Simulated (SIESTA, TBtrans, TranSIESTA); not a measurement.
**Transport through two Ir(100) faces with their outer planes 2.6 Å apart, first of a series**

Aim: the trend of the conductance over a series that starts from two Ir(100) faces with their outer planes 2.6 Å apart. The current runs along the third cell vector; the first and last atoms are layers of the leads.

Program: SIESTA 5.4.2, TranSIESTA 5.4.2 and TBtrans 5.4.2. Level of theory: LDA, numerical atomic orbitals (SZP), PseudoDojo norm-conserving files converted to PSML; Green functions with half-infinite leads, in the first sound run; inputs show where later runs differ. Results are calculated unless marked as measured.

## (1) The structure

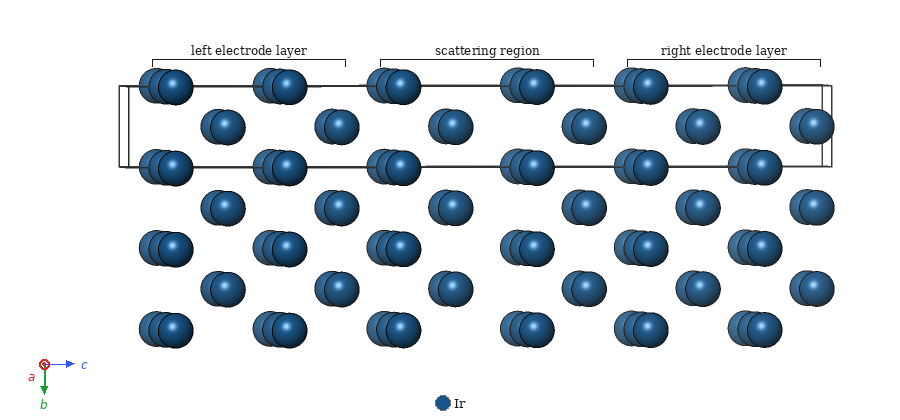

Start, viewed from the side, with the c axis across the page; iridium blue. 2×3×1 cells are drawn. Some periodic images of atoms are drawn too.

The cell holds 12 atoms: 12 Ir. Its edges and angles: a = 2.737 Å, b = 2.737 Å, c = 23.885 Å, α = 90.0°, β = 90.0°, γ = 90.0°. Regions: left electrode layer, 4 atoms (4 Ir); scattering region, 4 atoms (4 Ir); right electrode layer, 4 atoms (4 Ir). The structure's axis is c.

Structure file:

```xyz
12
Lattice="2.7365 0.0000 0.0000 0.0000 2.7365 0.0000 0.0000 0.0000 23.8850" Properties=species:S:1:pos:R:3 pbc="T T T"
Ir    0.0000    0.0000    0.9675
Ir    1.3683    1.3683    2.9025
Ir    0.0000    0.0000    4.8375
Ir    1.3683    1.3683    6.7725
Ir    0.0000    0.0000    8.7075
Ir    1.3683    1.3683   10.6425
Ir    0.0000    0.0000   13.2425
Ir    1.3683    1.3683   15.1775
Ir    0.0000    0.0000   17.1125
Ir    1.3683    1.3683   19.0475
Ir    0.0000    0.0000   20.9825
Ir    1.3683    1.3683   22.9175
```

## (2) The electrode

First the electrode alone: a periodic run of one principal layer, saved for the self-energies. Its Fermi level is the reference for all that follows.

ELEC.fdf

```
SystemLabel ELEC
NumberOfAtoms 4
NumberOfSpecies 1
%block ChemicalSpeciesLabel
  1 77 Ir
%endblock ChemicalSpeciesLabel
LatticeConstant 1.0 Ang
%block LatticeVectors
  2.736503 0.000000 0.000000
  0.000000 2.736503 0.000000
  0.000000 0.000000 7.740000
%endblock LatticeVectors
AtomicCoordinatesFormat Ang
%block AtomicCoordinatesAndAtomicSpecies
  0.000000 0.000000 0.967500 1
  1.368252 1.368252 2.902500 1
  0.000000 0.000000 4.837500 1
  1.368252 1.368252 6.772500 1
%endblock AtomicCoordinatesAndAtomicSpecies
XC.Functional LDA
XC.Authors PW92
PAO.BasisSize SZP
PAO.EnergyShift 0.01 Ry
PAO.SplitNorm 0.15
Mesh.Cutoff 300 Ry
ElectronicTemperature 300 K
Spin non-polarized
MaxSCFIterations 200
SCF.MustConverge true
SCF.DM.Tolerance 0.0001
SCF.H.Tolerance 0.001 eV
SCF.Mixer.Method Pulay
SCF.Mixer.Weight 0.05
SCF.Mixer.History 10
WriteMullikenPop 1
%block kgrid.MonkhorstPack
  10 0 0 0.0
  0 10 0 0.0
  0 0 12 0.0
%endblock kgrid.MonkhorstPack
Diag.ParallelOverK true
TS.HS.Save true
TS.DE.Save true
```

Started as:

```sh
OMP_NUM_THREADS=1 mpirun -n 4 siesta ELEC.fdf > s0.lead.out
```

Output:

```text
[set-up: chosen lines alone; mixer, timer, moment and ruler lines and repeats of a warning are left out throughout]
                           *  WELCOME TO SIESTA  *
reinit: Reading from file ELEC.fdf
reinit: System Label: ELEC
Semicore shell(s) with  8 electrons included in the valence for Ir
%block PAO.Basis                 # Define Basis set
# WARNING: This information might be incomplete!
Ir                    5                    # Species label, number of l-shells
 n=5   0   1                         # n, l, Nzeta
   2.552
   1.000
 n=6   0   1                         # n, l, Nzeta
   5.784
   1.000
 n=5   1   1                         # n, l, Nzeta
   3.009
   1.000
 n=6   1   1                         # n, l, Nzeta
   5.784
   1.000
 n=5   2   1                         # n, l, Nzeta
   4.830
   1.000
%endblock PAO.Basis
siesta: System type = bulk
initatomlists: Number of atoms, orbitals, and projectors:      4    52   128
redata: Spin configuration                          = none
redata: Mesh Cutoff                                 =   300.0000 Ry
redata: Max. number of SCF Iter                     =      200
Total number of electrons:    68.000000
siesta: k-grid: Number of k-points = 660
Attempting to read DM from file... Failed...
InitMesh: MESH = 30 x 30 x 90 = 81000
InitMesh: Mesh cutoff (required, used) =   300.000   332.164 Ry
[...]
iscf     Eharris(eV)        E_KS(eV)     FreeEng(eV)     dDmax    Ef(eV) dHmax(eV)
   scf:    1   -12543.829681   -12502.207131   -12502.213180  1.862854  1.198727  6.904057
   scf:    2   -12502.994384   -12502.603107   -12502.609117  0.009637  1.045242  6.408897
   scf:    3   -12506.723765   -12505.122390   -12505.130200  0.109070 -0.921553  0.154782
   scf:    4   -12505.094772   -12505.109338   -12505.117223  0.004896 -0.999435  0.362873
   scf:    5   -12505.139305   -12505.128176   -12505.136129  0.010582 -0.818380  0.056839
   scf:    6   -12505.128588   -12505.128397   -12505.136346  0.000681 -0.829851  0.025688
   scf:    7   -12505.128480   -12505.128445   -12505.136391  0.000422 -0.839034  0.001663
   scf:    8   -12505.128445   -12505.128445   -12505.136391  0.000014 -0.838731  0.002482
   scf:    9   -12505.128446   -12505.128445   -12505.136391  0.000020 -0.839114  0.001419
   scf:   10   -12505.128445   -12505.128445   -12505.136392  0.000033 -0.839610  0.000079
SCF Convergence by DM+H criterion
max |DM_out - DM_in|         :     0.0000334657
max |H_out - H_in|      (eV) :     0.0000787184
SCF cycle converged after 10 iterations
[...]
siesta: E_KS(eV) =           -12505.1284
[...]
Max    0.005570    constrained
[...]
siesta: Final energy (eV):
siesta:  Band Struct. =   -2135.642671
siesta:       Kinetic =    3519.084809
siesta:       Hartree =    1651.233013
siesta:         Edftu =       0.000000
siesta:       Eso     =       0.000000
siesta:    Ext. field =       0.000000
siesta:         Exch. =   -2128.580515
siesta:         Corr. =    -192.051248
siesta:     Bulk bias =       0.000000
siesta:   Exch.-corr. =   -2320.631763
siesta:  Ion-electron =   -7260.512534
siesta:       Ion-ion =   -8094.301970
siesta:       Ekinion =       0.000000
siesta: D3 dispersion =       0.000000
siesta:         Total =  -12505.128445
siesta:         Fermi =      -0.839610
[...]
WARNING: BASIS_ENTHALPY and BASIS_HARRIS_ENTHALPY files are deprecated. They will be removed in future releases.
[...]
Mulliken Atomic Populations:
Atom #   charge [q] valence [e]  Species
     1     0.000000   17.000000  Ir
     2    -0.000000   17.000000  Ir
     3     0.000000   17.000000  Ir
     4    -0.000000   17.000000  Ir
--------------------
 Total     0.000000
[...]
Job completed
Job completed
```

Run time: 6.5 s. Hardware: 4 MPI ranks of Arm Neoverse V2, shared host; peak memory 0.64 GiB.

Numbers from this step:

- free energy: -12505.1364 eV
- Fermi energy: -0.8396 eV
- orbitals: 52
- largest coupling past the next principal layer: 0 eV

SIESTA lists orbital radii in bohr. The longest on the lead's atoms, 5.78 bohr, is 3.06 Å, so two such orbitals overlap up to 6.12 Å; the nearest atoms of layers two apart are 9.87 Å apart. The projectors of the pseudopotentials let the Hamiltonian reach a little farther than the overlap.

A principal layer may touch only the next one. The stored Hamiltonian has no element past the next layer.

## (3) The junction at zero bias, case gap 2.6 Å

This step: LDA, numerical atomic orbitals (SZP), PseudoDojo norm-conserving files converted to PSML; open system by non-equilibrium Green functions (TranSIESTA 5.4.2).

Now the junction itself. A periodic cycle gives a start, then the density is found from Green functions with open boundaries, summed on a complex contour that starts below the deepest valence shell.

DEV.fdf

```
SystemLabel DEV
NumberOfAtoms 12
NumberOfSpecies 1
%block ChemicalSpeciesLabel
  1 77 Ir
%endblock ChemicalSpeciesLabel
LatticeConstant 1.0 Ang
%block LatticeVectors
  2.736503 0.000000 0.000000
  0.000000 2.736503 0.000000
  0.000000 0.000000 23.885000
%endblock LatticeVectors
AtomicCoordinatesFormat Ang
%block AtomicCoordinatesAndAtomicSpecies
  0.000000 0.000000 0.967500 1
  1.368252 1.368252 2.902500 1
  0.000000 0.000000 4.837500 1
  1.368252 1.368252 6.772500 1
  0.000000 0.000000 8.707500 1
  1.368252 1.368252 10.642500 1
  0.000000 0.000000 13.242500 1
  1.368252 1.368252 15.177500 1
  0.000000 0.000000 17.112500 1
  1.368252 1.368252 19.047500 1
  0.000000 0.000000 20.982500 1
  1.368252 1.368252 22.917500 1
%endblock AtomicCoordinatesAndAtomicSpecies
XC.Functional LDA
XC.Authors PW92
PAO.BasisSize SZP
PAO.EnergyShift 0.01 Ry
PAO.SplitNorm 0.15
Mesh.Cutoff 300 Ry
ElectronicTemperature 300 K
Spin non-polarized
MaxSCFIterations 200
SCF.MustConverge true
SCF.DM.Tolerance 0.002
SCF.H.Tolerance 0.03 eV
TS.SCF.DM.Tolerance 0.0001
TS.SCF.H.Tolerance 2.205e-04 Ry
SCF.Mixer.Method Pulay
SCF.Mixer.Weight 0.05
SCF.Mixer.History 10
WriteMullikenPop 1
%block kgrid.MonkhorstPack
  10 0 0 0.0
  0 10 0 0.0
  0 0 2 0.0
%endblock kgrid.MonkhorstPack
%block TS.Elecs
  Left
  Right
%endblock TS.Elecs
%block TS.Elec.Left
  HS ELEC.TSHS
  DM-init bulk
  chemical-potential Left
  semi-inf-direction -A3
  electrode-position 1
  bulk true
  Eta 0.0001 eV
  Out-of-core true
  tbt.Out-of-core false
%endblock TS.Elec.Left
%block TS.Elec.Right
  HS ELEC.TSHS
  DM-init bulk
  chemical-potential Right
  semi-inf-direction +A3
  electrode-position end -1
  bulk true
  Eta 0.0001 eV
  Out-of-core true
  tbt.Out-of-core false
%endblock TS.Elec.Right
%block TS.ChemPots
  Left
  Right
%endblock TS.ChemPots
%block TS.ChemPot.Left
  mu V/2
  contour.eq
    begin
      C-Left
      T-Left
    end
%endblock TS.ChemPot.Left
%block TS.Contour.C-Left
  part circle
  from -120.0 eV + V/2 to -10 kT + V/2
  points 40
  method g-legendre
%endblock TS.Contour.C-Left
%block TS.Contour.T-Left
  part tail
  from prev to inf
  points 10
  method g-fermi
%endblock TS.Contour.T-Left
%block TS.ChemPot.Right
  mu -V/2
  contour.eq
    begin
      C-Right
      T-Right
    end
%endblock TS.ChemPot.Right
%block TS.Contour.C-Right
  part circle
  from -120.0 eV - V/2 to -10 kT - V/2
  points 40
  method g-legendre
%endblock TS.Contour.C-Right
%block TS.Contour.T-Right
  part tail
  from prev to inf
  points 10
  method g-fermi
%endblock TS.Contour.T-Right
TS.Elecs.Neglect.Principal true
TS.Contours.Eq.Pole 2.5 eV
%block TS.Contours.nEq
  neq
%endblock TS.Contours.nEq
%block TS.Contour.nEq.neq
  part line
  from -|V|/2 - 5 kT to |V|/2 + 5 kT
  delta 0.02 eV
  method mid-rule
%endblock TS.Contour.nEq.neq
Diag.ParallelOverK true
SaveElectrostaticPotential true
DM.UseSaveDM true
SolutionMethod transiesta
TS.Voltage 0 eV
TS.SCF.dQ.Converge false
TS.Contours.nEq.Eta 0.005 eV
```

Started as:

```sh
OMP_NUM_THREADS=1 mpirun -n 4 siesta DEV.fdf > s0.scf0.out
```

Output:

```text
[set-up: chosen lines alone; mixer, timer, moment and ruler lines and repeats of a warning are left out throughout]
                           *  WELCOME TO SIESTA  *
reinit: Reading from file DEV.fdf
reinit: System Label: DEV
Semicore shell(s) with  8 electrons included in the valence for Ir
# WARNING: This information might be incomplete!
siesta: System type = bulk
initatomlists: Number of atoms, orbitals, and projectors:     12   156   384
redata: Spin configuration                          = none
redata: Mesh Cutoff                                 =   300.0000 Ry
redata: Max. number of SCF Iter                     =      200
Total number of electrons:   204.000000
siesta: k-grid: Number of k-points = 116
Electrode: Left has very few k-points in the semi-infinite direction, at least 20 is recommended.
ts: Voltage                                         =    0.0000 Volts
ts: Electronic temperature                          =  300.000000 K
ts: Solution method                                 =    BTD
ts:           >> Electrodes <<
ts: >> Left
ts:   Semi-infinite direction for electrode         = negative wrt. E3
ts:   Chemical shift                                =    0.000000 eV
ts:   Electronic temperature                        =  300.000000 K
ts:   Bulk H, S in electrode region                 =    T
ts: >> Right
ts:   Semi-infinite direction for electrode         = positive wrt. E3
ts:   Chemical shift                                =    0.000000 eV
ts:   Electronic temperature                        =  300.000000 K
ts:   Bulk H, S in electrode region                 =    T
ts:            >> Residual contour <<
ts:    Number of poles                              =   16
ts:          >> Equilibrium contour <<
 Left principal cell is perfect!
 Right principal cell is perfect!
Attempting to read DM, EDM from TSDE file... Failed...
Attempting to read DM from file... Failed...
transiesta: Initialization run using siesta
InitMesh: MESH = 30 x 30 x 250 = 225000
InitMesh: Mesh cutoff (required, used) =   300.000   302.783 Ry
[...]
iscf     Eharris(eV)        E_KS(eV)     FreeEng(eV)     dDmax    Ef(eV) dHmax(eV)
   scf:    1   -37536.443799   -37472.897386   -37472.917114  1.862903  1.069700 72.288486
   scf:    2   -32768.574640   -36051.945681   -36051.978174  0.857201  2.335734578.257416
   scf:    3   -37814.484008   -37475.659970   -37475.688717  0.582465  1.090661 82.712974
   scf:    4   -37509.240759   -37505.645663   -37505.670485  0.115527  0.963886 15.249461
   scf:    5   -37503.829201   -37505.260947   -37505.287244  0.019402  0.776549 28.684214
   scf:    6   -37510.884324   -37511.091041   -37511.115285  0.114322 -0.629178 10.894995
   scf:    7   -37439.523632   -37491.695397   -37491.725518  0.136269 -1.329782 62.523635
   scf:    8   -37503.470897   -37497.838646   -37497.868319  0.019985 -1.349987 52.466992
   scf:    9   -37512.426822   -37505.843606   -37505.872249  0.035475 -1.385597 36.547670
   scf:   10   -37505.834904   -37512.164821   -37512.191863  0.118823 -1.504255  5.757994
   scf:   11   -37458.532107   -37493.783266   -37493.808852  0.058047 -1.654224 64.182211
   scf:   12   -37503.178730   -37498.924749   -37498.949808  0.032857 -1.630292 56.603234
   scf:   13   -37508.398905   -37503.922904   -37503.947897  0.013175 -1.606744 45.790956
   scf:   14   -37503.865652   -37512.358590   -37512.386198  0.072201 -1.471654 15.579032
   scf:   15   -37513.758793   -37513.411258   -37513.437676  0.017923 -1.485450  3.078719
   scf:   16   -37513.457118   -37513.452950   -37513.479165  0.003182 -1.493466  0.157782
   scf:   17   -37513.337508   -37513.415953   -37513.442032  0.004687 -1.490496  2.836985
   scf:   18   -37513.446043   -37513.453106   -37513.479363  0.004423 -1.485637  0.281067
   scf:   19   -37513.453554   -37513.453547   -37513.479778  0.000463 -1.487485  0.016038
SCF Convergence by DM+H criterion
max |DM_out - DM_in|         :     0.0004633732
max |H_out - H_in|      (eV) :     0.0160375015
SCF cycle converged after 19 iterations
[...]
*  WELCOME TO TRANSIESTA  *
[...]
transiesta: Initializing bulk DM in electrodes.
[...]
transiesta: Charge distribution, target =    204.00000
Total charge                  [Q]  :    203.97282
Device                        [D]  :     66.94636
Left                          [E1] :    66.95817
Left                 / device [C1] :     1.03414
Right                         [E2] :    66.95817
Right                / device [C2] :     1.03414
Other                         [O]  :      1.04183
Excess charge                [dQ]  : -2.71849E-02
ts-q:         D        E1        C1        E2        C2         dQ
ts-q:    66.890    66.958     1.029    66.958     1.029 -0.932E-01
[...]
iscf     Eharris(eV)        E_KS(eV)     FreeEng(eV)     dDmax    Ef(eV) dHmax(eV)
ts-scf:    1   -45815.731447   -45816.233575   -45816.233575  0.010696 -1.487485  3.322267
ts-q:    67.597    66.958     1.041    66.958     1.041  0.638E+00
ts-scf:    2   -45796.150503   -45813.564926   -45813.564926  0.058570 -1.487485 30.142404
ts-q:    66.938    66.958     1.033    66.958     1.033 -0.384E-01
ts-scf:    3   -45814.016791   -45816.521835   -45816.521835  0.057344 -1.487485  1.533413
ts-q:    66.960    66.958     1.034    66.958     1.034 -0.132E-01
ts-scf:    4   -45816.720719   -45816.617635   -45816.617635  0.003405 -1.487485  0.521957
ts-q:    66.965    66.958     1.035    66.958     1.035 -0.718E-02
ts-scf:    5   -45816.692218   -45816.654232   -45816.654232  0.001317 -1.487485  0.155152
ts-q:    66.958    66.958     1.039    66.958     1.039 -0.513E-02
ts-scf:    6   -45816.985925   -45816.819787   -45816.819787  0.002030 -1.487485  0.139149
ts-q:    66.972    66.958     1.040    66.958     1.040  0.918E-02
ts-scf:    7   -45816.896105   -45816.857525   -45816.857525  0.002088 -1.487485  0.598698
ts-q:    66.953    66.958     1.039    66.958     1.039 -0.108E-01
ts-scf:    8   -45816.754827   -45816.815361   -45816.815361  0.002356 -1.487485  0.427202
ts-q:    66.957    66.958     1.039    66.958     1.039 -0.633E-02
ts-scf:    9   -45816.840273   -45816.826666   -45816.826666  0.000488 -1.487485  0.199233
ts-q:    66.961    66.958     1.039    66.958     1.039 -0.267E-02
ts-scf:   10   -45816.854704   -45816.839858   -45816.839858  0.000447 -1.487485  0.014792
mix: Pulay -- inversion failed, > SVD [rank/size] 5 / 9
ts-q:    66.961    66.958     1.039    66.958     1.039 -0.244E-02
ts-scf:   11   -45816.839085   -45816.839414   -45816.839414  0.000040 -1.487485  0.001305
SCF Convergence by DM+H criterion
max |DM_out - DM_in|         :     0.0000399945
max |H_out - H_in|      (eV) :     0.0013047439
     Q(TS) - Q(dev)          :    -0.0024394462
SCF cycle converged after 11 iterations
[...]
siesta: E_KS(eV) =           -37513.3260
[...]
Max    1.062375    constrained
[...]
Max    1.062375    constrained
[...]
transiesta: Charge distribution, target =    204.00000
Total charge                  [Q]  :    203.99756
Device                        [D]  :     66.96078
Left                          [E1] :    66.95817
Left                 / device [C1] :     1.03930
Right                         [E2] :    66.95817
Right                / device [C2] :     1.03930
Other                         [O]  :      1.04183
Excess charge                [dQ]  : -2.43945E-03
[...]
siesta: Final energy (eV):
siesta:  Band Struct. =   -6518.884630
siesta:       Kinetic =   10551.733861
siesta:       Hartree =    5702.311345
siesta:         Edftu =       0.000000
siesta:       Eso     =       0.000000
siesta:    Ext. field =       0.000000
siesta:         Exch. =   -6381.961133
siesta:         Corr. =    -575.872201
siesta:     Bulk bias =       0.000000
siesta:   Exch.-corr. =   -6957.833333
siesta:  Ion-electron =  -23390.431676
siesta:       Ion-ion =  -23419.106182
siesta:       Ekinion =       0.000000
siesta: D3 dispersion =       0.000000
siesta:         Total =  -37513.325985
ts:         E-dN  =       0.000000
ts:     Band Stru =   -2162.102813
ts:       Kinetic =    3527.430050
ts:      Ion-elec =  -24669.641294
ts:         Total =  -45816.839414
siesta:         Fermi =      -1.487485
siesta: Atomic forces (eV/Ang):
siesta:      1    0.000004    0.000004   -0.000113
siesta:      2   -0.000002   -0.000002    0.012172
siesta:      3    0.000004    0.000004   -0.067668
siesta:      4   -0.000002   -0.000002   -0.196955
siesta:      5    0.000004    0.000004    1.062375
siesta:      6   -0.000000   -0.000000    0.657276
siesta:      7    0.000002    0.000002   -0.657286
siesta:      8   -0.000002   -0.000002   -1.062370
siesta:      9    0.000004    0.000004    0.196949
siesta:     10   -0.000002   -0.000002    0.067670
siesta:     11    0.000004    0.000004   -0.012167
siesta:     12   -0.000002   -0.000002    0.000116
siesta: ----------------------------------------
siesta:    Tot    0.000013    0.000013    0.000000
[...]
WARNING: BASIS_ENTHALPY and BASIS_HARRIS_ENTHALPY files are deprecated. They will be removed in future releases.
[...]
Mulliken Atomic Populations:
Atom #   charge [q] valence [e]  Species
     1     0.000000   17.000000  Ir
     2    -0.000000   17.000000  Ir
     3     0.000170   16.999830  Ir
     4     0.001092   16.998908  Ir
     5    -0.076018   17.076018  Ir
     6     0.075976   16.924024  Ir
     7     0.075975   16.924025  Ir
     8    -0.076018   17.076018  Ir
     9     0.001092   16.998908  Ir
    10     0.000170   16.999830  Ir
    11     0.000000   17.000000  Ir
    12    -0.000000   17.000000  Ir
--------------------
 Total     0.002439
[...]
Job completed
Job completed
```

The job ended after 40 s (4 MPI ranks; peak memory 0.74 GiB).

Numbers from this step:

```
orbitals                         : 156
excess charge of the open region : -0.00244 e
```

The potential energy less E_F, planar mean oscillates, so the rows of the table below give means over windows of 1.91 Å about each position, cut where the curve ends. Its maxima inside the range that stand out by 2 % of the span (Å: eV): 1.9: -4.57, 3.9: -4.66, 5.8: -4.61, 7.7: -4.60, 9.6: -4.49, 11.9: 1.99, 14.2: -4.49, 16.1: -4.60, 18.1: -4.61, 20.0: -4.66, 22.0: -4.57. Its minima: 1.0: -33.2, 2.9: -33.1, 4.9: -33.2, 6.8: -33.3, 8.7: -33.3, 10.6: -32.7, 13.3: -32.7, 15.2: -33.3, 17.1: -33.3, 19.0: -33.2, 21.0: -33.1, 22.9: -33.2.

Electrostatic, planar mean. Table of potential energy less E_F, planar mean by z; means over each step:

```
z (Å)  potential energy less E_F, planar mean (eV)
 0.95                                        -17.6
 2.86                                        -17.6
 4.77                                        -17.6
 6.68                                        -17.7
 8.59                                        -17.7
10.50                                        -16.9
12.41                                        -9.78
14.32                                        -17.2
16.23                                        -17.3
18.14                                        -17.3
20.05                                        -17.3
21.96                                        -17.3
```

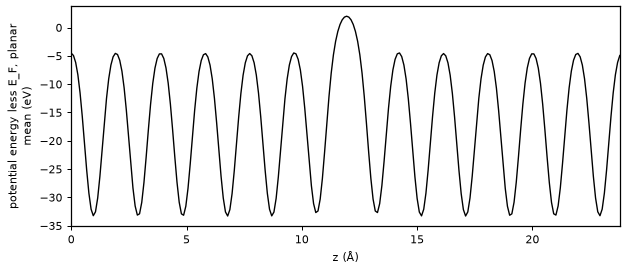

Potential energy less E_F, planar mean, plotted against z.

The open region is not held to a fixed charge; it ends 0.0024 electron under neutrality, which is small.

(Continued in part 2 of 4.)

[Logs are printed without paths, hosts, clocks, repeated set-up lines and the standing remarks that a program may print on its own settings, such as how far it seeks lower states.]

[Hosts, paths, dates, database ids (printed as entryN), source tags and the programs' standing remarks are cut or masked in the printed files.]

[The hand estimate by Mott's formula is printed only where it lies within 25 % of the full integral.]
